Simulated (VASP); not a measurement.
# A VASP study of W (Tungsten) (LDA): structure first, properties next, part 3 of 4

What structure and properties does LDA give W (Tungsten), and how near are they to the measured ones? The start is a cell from a database of measured crystal structures.

VASP 6.6.1, plane waves and PAW; the level of theory is named at each step.

Still holding for the runs below: The k-mesh is coarse for a metal.

So far. Step 5 (Band structure (LDA)): There is no gap at this level. Step 6 (Density of states (LDA)): The finer mesh and the other smearing move the Fermi level by -0.07 eV from the 10×10×10 run, one measure of the sampling error in the zero of the bands above. Of the states within 0.3 eV of the Fermi level, the largest shares in the PAW spheres are W d 76 % and W p 15 %. The rest lies in smaller channels or between the spheres.

**7. Volume scan with LDA, volume scale 0.94**

Level of this step: LDA; plane waves and PAW (W) (VASP).

An equation of state needs energies on both sides of the minimum, all on one mesh and cutoff.

INCAR

```
SYSTEM = W
PREC = Accurate
ENCUT = 400
EDIFF = 1E-06
NELM = 100
ISMEAR = 1
SIGMA = 0.2
LREAL = .FALSE.
ALGO = Normal
GGA = CA
NBANDS = 9
LORBIT = 11
LWAVE = .FALSE.
LCHARG = .FALSE.
KPAR = 2
ISIF = 2
```

POSCAR

```
W
1.0
   -1.5331865853      1.5331865853      1.5331865853
    1.5331865853     -1.5331865853      1.5331865853
    1.5331865853      1.5331865853     -1.5331865853
W
1
Direct
    0.0000000000      0.0000000000      0.0000000000
```

KPOINTS

```
Automatic mesh
0
Gamma
10 10 10
0 0 0
```

Potentials, in the order of the species: W (LDA family, release 64).

Launch:

```sh
$ mpirun -np 2 vasp_std
```

The program printed:

```text
[... set-up lines as in an earlier step ...]
 entering main loop
       N       E                     dE             d eps       ncg     rms          rms(c)
DAV:   1     0.193742312549E+01    0.19374E+01   -0.26639E+03   854   0.467E+02
DAV:   2    -0.145285063769E+02   -0.16466E+02   -0.15957E+02  1013   0.111E+02
DAV:   3    -0.147926925100E+02   -0.26419E+00   -0.26359E+00   944   0.116E+01
DAV:   4    -0.147932396861E+02   -0.54718E-03   -0.54715E-03   999   0.563E-01
DAV:   5    -0.147932404258E+02   -0.73972E-06   -0.74097E-06   959   0.176E-02    0.235E+01
DAV:   6    -0.143287601294E+02    0.46448E+00   -0.27977E-01   917   0.343E+00    0.119E+01
DAV:   7    -0.141313294473E+02    0.19743E+00   -0.35019E-01   930   0.369E+00    0.241E-01
DAV:   8    -0.141288912184E+02    0.24382E-02   -0.25514E-03   931   0.408E-01    0.104E-01
DAV:   9    -0.141285411086E+02    0.35011E-03   -0.18696E-04  1004   0.600E-02    0.294E-02
DAV:  10    -0.141285423582E+02   -0.12496E-05   -0.16399E-05   954   0.273E-02    0.206E-02
DAV:  11    -0.141285425083E+02   -0.15005E-06   -0.49899E-07   509   0.678E-03
   1 F= -.14128543E+02 E0= -.14129135E+02  d E =0.177783E-02
```

It took 1.8 s on 2 MPI ranks of Intel Xeon 6975P-C (Granite Rapids), shared host; peak memory 0.21 GiB; 2.4 s of CPU time.

OUTCAR, selected parts (step 7):

```text
   ENCUT  =  400.0 eV  29.40 Ry    5.42 a.u.   4.33  4.33  4.33*2*pi/ulx,y,z

   NELECT =       6.0000    total number of electrons

 E-fermi :   9.0167

 k-point     1 :       0.0000    0.0000    0.0000
  band No.  band energies     occupation
      1      -1.1264      2.00000
      2       7.4587      2.00000
      3       7.4587      2.00000
      4       7.4587      2.00000
      5      11.3229     -0.00000
      6      11.3229     -0.00000
      7      24.5003      0.00000
      8      24.5003      0.00000
      9      24.5003      0.00000

  Total        2.2309325      2.2309325      2.2309325      0.0000000     -0.0000000      0.0000000
  in kB      247.9430757    247.9430757    247.9430757      0.0000000     -0.0000000      0.0000000
  external PRESSURE =     247.9430757 kB  Pullay stress =       0.0000000 kB

 POSITION                                       TOTAL-FORCE (eV/Angst)
 -----------------------------------------------------------------------------------
      0.00000      0.00000      0.00000         0.000000      0.000000      0.000000
 -----------------------------------------------------------------------------------
    total drift:                                0.000000      0.000000      0.000000

  FREE ENERGIE OF THE ION-ELECTRON SYSTEM (eV)
  ---------------------------------------------------
  free  energy   TOTEN  =       -14.1285425083 eV

  energy  without entropy=      -14.1303203367  energy(sigma->0) =      -14.12913512

[... 4 parts as in an earlier step ...]

[... 12 further parts left out ...]
```

The scan keeps the cell's shape and the fractional positions fixed.

This step gave:

- SCF cycles: 11
- bands: 9
- irreducible k-points: 47
- free energy (TOTEN): -14.13 eV
- energy at zero smearing: -14.13 eV
- Fermi energy: 9.017 eV
- pressure: 24.79 GPa

The pressure here is 24.79 GPa.

**8. Volume scan with LDA, volume scale 0.96**

INCAR is that of step 7.

POSCAR

```
W
1.0
   -1.5439840297      1.5439840297      1.5439840297
    1.5439840297     -1.5439840297      1.5439840297
    1.5439840297      1.5439840297     -1.5439840297
W
1
Direct
    0.0000000000      0.0000000000      0.0000000000
```

KPOINTS is that of step 7.

Launch:

```sh
$ mpirun -np 2 vasp_std
```

The program printed:

```text
[... set-up lines as in an earlier step ...]
 entering main loop
       N       E                     dE             d eps       ncg     rms          rms(c)
DAV:   1     0.179450030251E+01    0.17945E+01   -0.26337E+03   862   0.459E+02
DAV:   2    -0.145507962840E+02   -0.16345E+02   -0.15754E+02  1020   0.110E+02
DAV:   3    -0.148441860851E+02   -0.29339E+00   -0.29188E+00   985   0.116E+01
DAV:   4    -0.148447385325E+02   -0.55245E-03   -0.55243E-03   982   0.535E-01
DAV:   5    -0.148447393673E+02   -0.83475E-06   -0.83467E-06   924   0.184E-02    0.228E+01
DAV:   6    -0.143676559220E+02    0.47708E+00   -0.30547E-01   916   0.357E+00    0.113E+01
DAV:   7    -0.141701968425E+02    0.19746E+00   -0.37072E-01   940   0.377E+00    0.254E-01
DAV:   8    -0.141676742748E+02    0.25226E-02   -0.25566E-03   927   0.404E-01    0.102E-01
DAV:   9    -0.141672959131E+02    0.37836E-03   -0.19709E-04   967   0.615E-02    0.282E-02
DAV:  10    -0.141672979539E+02   -0.20408E-05   -0.12398E-05   960   0.243E-02    0.180E-02
DAV:  11    -0.141672981775E+02   -0.22365E-06   -0.32598E-07   511   0.579E-03
   1 F= -.14167298E+02 E0= -.14167836E+02  d E =0.161455E-02
```

The job ended after 2.2 s (2 MPI ranks; peak memory 0.2 GiB).

Parts of OUTCAR (step 8):

```text
   ENCUT  =  400.0 eV  29.40 Ry    5.42 a.u.   4.36  4.36  4.36*2*pi/ulx,y,z

   NELECT =       6.0000    total number of electrons

 E-fermi :   8.7679

 k-point     1 :       0.0000    0.0000    0.0000
  band No.  band energies     occupation
      1      -1.2692      2.00000
      2       7.2446      2.00000
      3       7.2446      2.00000
      4       7.2446      2.00000
      5      11.0138     -0.00000
      6      11.0138     -0.00000
      7      24.1811      0.00000
      8      24.1811      0.00000
      9      24.1811      0.00000

  Total        1.4422651      1.4422651      1.4422651      0.0000000      0.0000000      0.0000000
  in kB      156.9521522    156.9521522    156.9521522      0.0000000      0.0000000      0.0000000
  external PRESSURE =     156.9521522 kB  Pullay stress =       0.0000000 kB

  FREE ENERGIE OF THE ION-ELECTRON SYSTEM (eV)
  ---------------------------------------------------
  free  energy   TOTEN  =       -14.1672981775 eV

  energy  without entropy=      -14.1689127269  energy(sigma->0) =      -14.16783636

[... 6 parts as in an earlier step ...]

[... 11 further parts left out ...]
```

Numbers from this step:

```
free energy (TOTEN)     : -14.17 eV
energy at zero smearing : -14.17 eV
Fermi energy            : 8.768 eV
pressure                : 15.70 GPa
```

The pressure falls from 24.79 to 15.70 GPa.

The run ends at a pressure of 15.70 GPa.

**9. Volume scan with LDA, volume scale 0.98**

INCAR is that of step 8.

POSCAR

```
W
1.0
   -1.5546325319      1.5546325319      1.5546325319
    1.5546325319     -1.5546325319      1.5546325319
    1.5546325319      1.5546325319     -1.5546325319
W
1
Direct
    0.0000000000      0.0000000000      0.0000000000
```

KPOINTS is that of step 8.

Launch:

```sh
$ mpirun -np 2 vasp_std
```

The program printed:

```text
[... set-up lines as in an earlier step ...]
 entering main loop
       N       E                     dE             d eps       ncg     rms          rms(c)
DAV:   1     0.128625689137E+01    0.12863E+01   -0.24451E+03   870   0.446E+02
DAV:   2    -0.146120240991E+02   -0.15898E+02   -0.15168E+02  1032   0.110E+02
DAV:   3    -0.148804538848E+02   -0.26843E+00   -0.26580E+00  1005   0.114E+01
DAV:   4    -0.148808228521E+02   -0.36897E-03   -0.36896E-03   983   0.459E-01
[...]
DAV:   9    -0.141894465673E+02    0.37372E-03   -0.19684E-04   971   0.618E-02    0.274E-02
DAV:  10    -0.141894482354E+02   -0.16680E-05   -0.13435E-05   958   0.257E-02    0.190E-02
DAV:  11    -0.141894484367E+02   -0.20131E-06   -0.39508E-07   483   0.628E-03
   1 F= -.14189448E+02 E0= -.14189796E+02  d E =0.104246E-02
```

The job ended after 1.8 s (2 MPI ranks; peak memory 0.2 GiB; 2.3 s of CPU time).

Parts of OUTCAR (step 9):

```text
  Total        0.7004843      0.7004843      0.7004843     -0.0000000     -0.0000000      0.0000000
  in kB       74.6733700     74.6733700     74.6733700     -0.0000000     -0.0000000      0.0000000
  external PRESSURE =      74.6733700 kB  Pullay stress =       0.0000000 kB

 POSITION                                       TOTAL-FORCE (eV/Angst)
 -----------------------------------------------------------------------------------
      0.00000      0.00000      0.00000        -0.000000      0.000000      0.000000
 -----------------------------------------------------------------------------------
    total drift:                                0.000000      0.000000      0.000000

  FREE ENERGIE OF THE ION-ELECTRON SYSTEM (eV)
  ---------------------------------------------------
  free  energy   TOTEN  =       -14.1894484367 eV

  energy  without entropy=      -14.1904908931  energy(sigma->0) =      -14.18979592

[... 1 part as in an earlier step ...]

[... 2 further parts left out ...]
[key lines of the parts left out:]
E-fermi :   8.5297
```

The pressure falls from 15.70 to 7.47 GPa.

The run ends at a pressure of 7.47 GPa.

**10. Volume scan with LDA, volume scale 1**

INCAR is that of step 9.

POSCAR

```
W
1.0
   -1.5651371244      1.5651371244      1.5651371244
    1.5651371244     -1.5651371244      1.5651371244
    1.5651371244      1.5651371244     -1.5651371244
W
1
Direct
    0.0000000000      0.0000000000      0.0000000000
```

KPOINTS is that of step 9.

Launch:

```sh
$ mpirun -np 2 vasp_std
```

The program printed:

```text
[... set-up lines as in an earlier step ...]
 entering main loop
       N       E                     dE             d eps       ncg     rms          rms(c)
[... 11 cycles as in an earlier step ...]
   1 F= -.14196650E+02 E0= -.14196835E+02  d E =0.553355E-03
```

Elapsed: 1.6 s, on 2 MPI ranks; peak memory 0.2 GiB; 2.1 s of CPU time.

From OUTCAR (step 10):

```text
[... 6 parts as in an earlier step ...]

[... 1 further part left out ...]
[key lines of the parts left out:]
E-fermi :   8.2979
```

The pressure falls from 7.47 to 0.08 GPa.

The run ends at a pressure of 0.08 GPa.

**11. Volume scan with LDA, volume scale 1.02**

INCAR is that of step 10.

POSCAR

```
W
1.0
   -1.5755025730      1.5755025730      1.5755025730
    1.5755025730     -1.5755025730      1.5755025730
    1.5755025730      1.5755025730     -1.5755025730
W
1
Direct
    0.0000000000      0.0000000000      0.0000000000
```

KPOINTS is that of step 10.

Launch:

```sh
$ mpirun -np 2 vasp_std
```

The program printed:

```text
[... set-up lines as in an earlier step ...]
 entering main loop
       N       E                     dE             d eps       ncg     rms          rms(c)
DAV:   1     0.273379411298E+01    0.27338E+01   -0.24875E+03   862   0.453E+02
DAV:   2    -0.146153055236E+02   -0.17349E+02   -0.16855E+02   975   0.111E+02
DAV:   3    -0.149127973761E+02   -0.29749E+00   -0.29691E+00   964   0.126E+01
DAV:   4    -0.149133453681E+02   -0.54799E-03   -0.54796E-03   970   0.582E-01
[...]
DAV:   9    -0.141904596555E+02    0.26244E-03   -0.14735E-04   964   0.582E-02    0.155E-02
DAV:  10    -0.141904620112E+02   -0.23556E-05   -0.84938E-06   953   0.191E-02    0.171E-02
DAV:  11    -0.141904620517E+02   -0.40560E-07   -0.32806E-07   466   0.535E-03
   1 F= -.14190462E+02 E0= -.14190545E+02  d E =0.248171E-03
```

The job ended after 1.6 s (2 MPI ranks; peak memory 0.2 GiB).

From OUTCAR (step 11):

```text
  Total       -0.6403484     -0.6403484     -0.6403484      0.0000000     -0.0000000      0.0000000
  in kB      -65.5857651    -65.5857651    -65.5857651      0.0000000     -0.0000000      0.0000000
  external PRESSURE =     -65.5857651 kB  Pullay stress =       0.0000000 kB

 POSITION                                       TOTAL-FORCE (eV/Angst)
 -----------------------------------------------------------------------------------
      0.00000      0.00000      0.00000         0.000000     -0.000000      0.000000
 -----------------------------------------------------------------------------------
    total drift:                                0.000000      0.000000      0.000000

  FREE ENERGIE OF THE ION-ELECTRON SYSTEM (eV)
  ---------------------------------------------------
  free  energy   TOTEN  =       -14.1904620517 eV

  energy  without entropy=      -14.1907102232  energy(sigma->0) =      -14.19054478

[... 1 part as in an earlier step ...]

[... 2 further parts left out ...]
[key lines of the parts left out:]
E-fermi :   8.0720
```

The pressure falls from 0.08 to -6.56 GPa, so it vanishes between these two volumes.

**12. Volume scan with LDA, volume scale 1.04**

INCAR is that of step 11.

POSCAR

```
W
1.0
   -1.5857333959      1.5857333959      1.5857333959
    1.5857333959     -1.5857333959      1.5857333959
    1.5857333959      1.5857333959     -1.5857333959
W
1
Direct
    0.0000000000      0.0000000000      0.0000000000
```

KPOINTS is that of step 11.

Launch:

```sh
$ mpirun -np 2 vasp_std
```

The program printed:

```text
[... set-up lines as in an earlier step ...]
 entering main loop
       N       E                     dE             d eps       ncg     rms          rms(c)
DAV:   1     0.136342661002E+00    0.13634E+00   -0.26096E+03   862   0.457E+02
DAV:   2    -0.146569409795E+02   -0.14793E+02   -0.14281E+02  1019   0.105E+02
DAV:   3    -0.149117030283E+02   -0.25476E+00   -0.25221E+00   952   0.110E+01
DAV:   4    -0.149122956188E+02   -0.59259E-03   -0.59251E-03   995   0.526E-01
[...]
DAV:   9    -0.141722088643E+02    0.23268E-03   -0.13744E-04   967   0.590E-02    0.155E-02
DAV:  10    -0.141722114948E+02   -0.26305E-05   -0.71656E-06   944   0.170E-02    0.163E-02
DAV:  11    -0.141722114682E+02    0.26629E-07   -0.36132E-07   463   0.527E-03
   1 F= -.14172211E+02 E0= -.14172238E+02  d E =0.786224E-04
```

Run time: 1.6 s. Hardware: 2 MPI ranks; peak memory 0.21 GiB; 2 s of CPU time.

Parts of OUTCAR (step 12):

```text
  Total       -1.2461254     -1.2461254     -1.2461254     -0.0000000      0.0000000     -0.0000000
  in kB     -125.1762142   -125.1762142   -125.1762142     -0.0000000      0.0000000     -0.0000000
  external PRESSURE =    -125.1762142 kB  Pullay stress =       0.0000000 kB

 POSITION                                       TOTAL-FORCE (eV/Angst)
 -----------------------------------------------------------------------------------
      0.00000      0.00000      0.00000        -0.000000      0.000000      0.000000
 -----------------------------------------------------------------------------------
    total drift:                               -0.000000      0.000000      0.000000

  FREE ENERGIE OF THE ION-ELECTRON SYSTEM (eV)
  ---------------------------------------------------
  free  energy   TOTEN  =       -14.1722114682 eV

  energy  without entropy=      -14.1722900906  energy(sigma->0) =      -14.17223768

[... 1 part as in an earlier step ...]

[... 2 further parts left out ...]
[key lines of the parts left out:]
E-fermi :   7.8523
```

The pressure falls from -6.56 to -12.52 GPa.

The run ends at a pressure of -12.52 GPa.

**13. Volume scan with LDA, volume scale 1.06**

A prediction first. A parabola through the 6 pressures of evenly scaled cells so far, P = 0.07 -351.2 t +780 t² GPa with t = ln(V/V₁) and V₁ the volume at scale 1, gives -17.74 GPa at t = +0.0583.

INCAR is that of step 12.

POSCAR

```
W
1.0
   -1.5958338809      1.5958338809      1.5958338809
    1.5958338809     -1.5958338809      1.5958338809
    1.5958338809      1.5958338809     -1.5958338809
W
1
Direct
    0.0000000000      0.0000000000      0.0000000000
```

KPOINTS is that of step 12.

Launch:

```sh
$ mpirun -np 2 vasp_std
```

The program printed:

```text
[... set-up lines as in an earlier step ...]
 entering main loop
       N       E                     dE             d eps       ncg     rms          rms(c)
DAV:   1     0.739900869722E+00    0.73990E+00   -0.24944E+03   862   0.449E+02
DAV:   2    -0.145900478453E+02   -0.15330E+02   -0.15009E+02   987   0.105E+02
DAV:   3    -0.149003318567E+02   -0.31028E+00   -0.30973E+00   953   0.119E+01
DAV:   4    -0.149009363882E+02   -0.60453E-03   -0.60451E-03   968   0.559E-01
[...]
DAV:   9    -0.141431229628E+02    0.24318E-03   -0.14327E-04   967   0.589E-02    0.147E-02
DAV:  10    -0.141431257863E+02   -0.28235E-05   -0.70915E-06   944   0.173E-02    0.166E-02
DAV:  11    -0.141431257390E+02    0.47278E-07   -0.37286E-07   472   0.546E-03
   1 F= -.14143126E+02 E0= -.14143122E+02  d E =-.108658E-04
```

The job ended after 2 s (2 MPI ranks; peak memory 0.2 GiB).

Parts of OUTCAR (step 13):

```text
  Total       -1.8138832     -1.8138832     -1.8138832      0.0000000     -0.0000000      0.0000000
  in kB     -178.7709188   -178.7709188   -178.7709188      0.0000000     -0.0000000      0.0000000
  external PRESSURE =    -178.7709188 kB  Pullay stress =       0.0000000 kB

 POSITION                                       TOTAL-FORCE (eV/Angst)
 -----------------------------------------------------------------------------------
      0.00000      0.00000      0.00000         0.000000     -0.000000     -0.000000
 -----------------------------------------------------------------------------------
    total drift:                                0.000000      0.000000     -0.000000

  FREE ENERGIE OF THE ION-ELECTRON SYSTEM (eV)
  ---------------------------------------------------
  free  energy   TOTEN  =       -14.1431257390 eV

  energy  without entropy=      -14.1431148732  energy(sigma->0) =      -14.14312212

[... 1 part as in an earlier step ...]

[... 2 further parts left out ...]
[key lines of the parts left out:]
E-fermi :   7.6388
```

The pressure falls from -12.52 to -17.88 GPa. The parabola predicted -17.74 GPa, +0.13 GPa off.

**14. Side by side**

Times are for 2 MPI ranks of Intel Xeon 6975P-C (Granite Rapids), shared host. The series side by side:

```
no.  volume scale  energy above the lowest point (meV/atom)  pressure (GPa)   time  memory (GiB)
  1          0.94                                      67.7           24.79  1.8 s          0.21
  2          0.96                                        29           15.70  2.2 s           0.2
  3          0.98                                      7.04           7.467  1.8 s           0.2
  4             1                                         0         0.07624  1.6 s           0.2
  5          1.02                                      6.29          -6.559  1.6 s           0.2
  6          1.04                                      24.6          -12.52  1.6 s          0.21
  7          1.06                                     53.71          -17.88    2 s           0.2
```

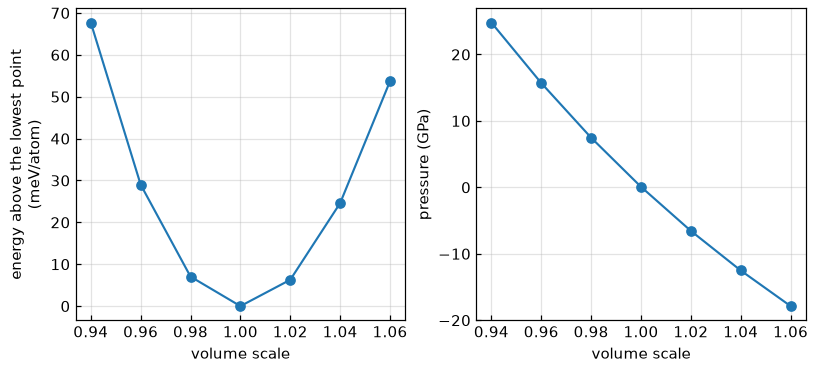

The series as plots.

**15. Fit for LDA**

This step: Birch-Murnaghan fit, LDA; plane waves and PAW (VASP 6.6.1).

Derived from the runs above.

Numbers from this step:

* pressure derivative of the bulk modulus: 4.468
* r.m.s. error of the fit: 1.80e-5 eV/atom
* minimum inside the sampled range: yes
* bulk modulus: 348.9 GPa
* equilibrium volume of the fit: 15.34 Å³/atom

Energy above the fitted minimum against volume:

```
volume (Å³/atom)  energy above the fitted minimum (eV/atom)
          14.416                                     0.0677
          14.723                                     0.0290
          15.030                                    0.00707
          15.336                                     2.8e-5
          15.643                                    0.00632
          15.950                                     0.0246
          16.256                                     0.0537
```

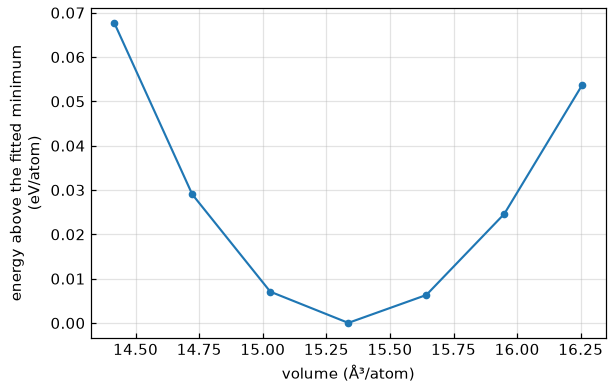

Energy above the fitted minimum against volume.

The fitted volume lies +0.02 % from the relaxed one.

(Continued in part 4 of 4.)

[Lines on the potential files, build, host, timing and source positions are cut from VASP's logs without a mark.]

[Logs are printed without paths, hosts, clocks, repeated set-up lines and the standing remarks that a program may print on its own settings, such as how far it seeks lower states.]

[Hosts, paths, dates, database ids (printed as entryN), source tags and the programs' standing remarks are cut or masked in the printed files.]

[A measured line is paired with the nearest computed mode of its activity, which favours agreement.]

[In band tables of VASP the shares of atoms and orbitals are scaled to a sum of 1 inside the atoms' spheres.]
